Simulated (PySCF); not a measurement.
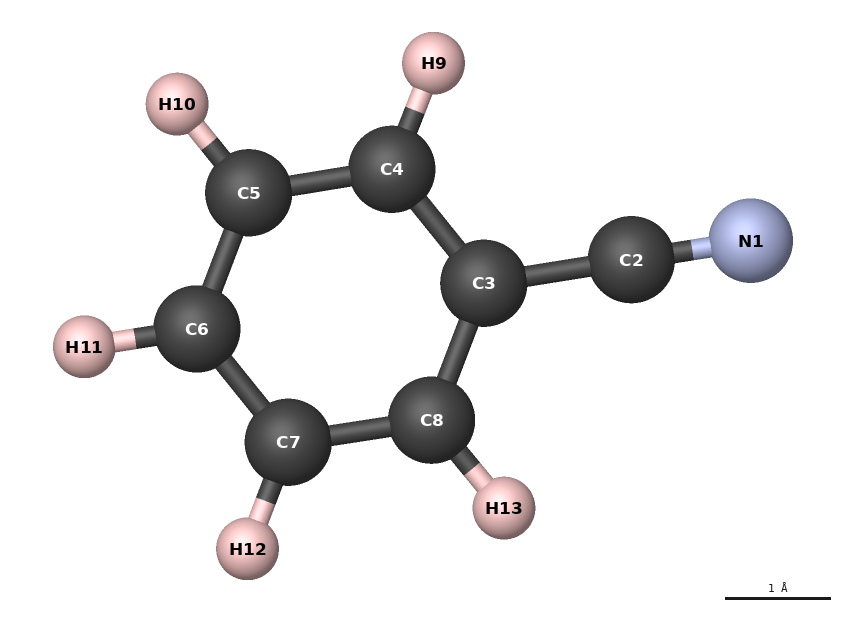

Orthographic view with a scale bar. Computed geometry: PBE0-D3(BJ)/def2-SVP optimisation. No frequency run is at hand to confirm it as a minimum.

Write Cartesian coordinates in Å in the frame of the picture: x to the right, y up, z towards the viewer, origin at the mean of the atomic positions.

```xyz
13
C7H5N
N    3.60   0.57  -0.21
C    2.46   0.39  -0.14
C    1.05   0.17  -0.06
C    0.17   1.26   0.00
C   -1.20   1.03   0.08
C   -1.70  -0.27   0.10
C   -0.83  -1.36   0.04
C    0.55  -1.14  -0.04
H    0.56   2.27  -0.02
H   -1.89   1.88   0.12
H   -2.78  -0.44   0.16
H   -1.22  -2.38   0.06
H    1.24  -1.99  -0.08
```

The PBE0-D3(BJ)/def2-SVP geometry optimisation behind this (13 atoms in its input) needed 24 s (wall time) on one thread (processor not recorded).
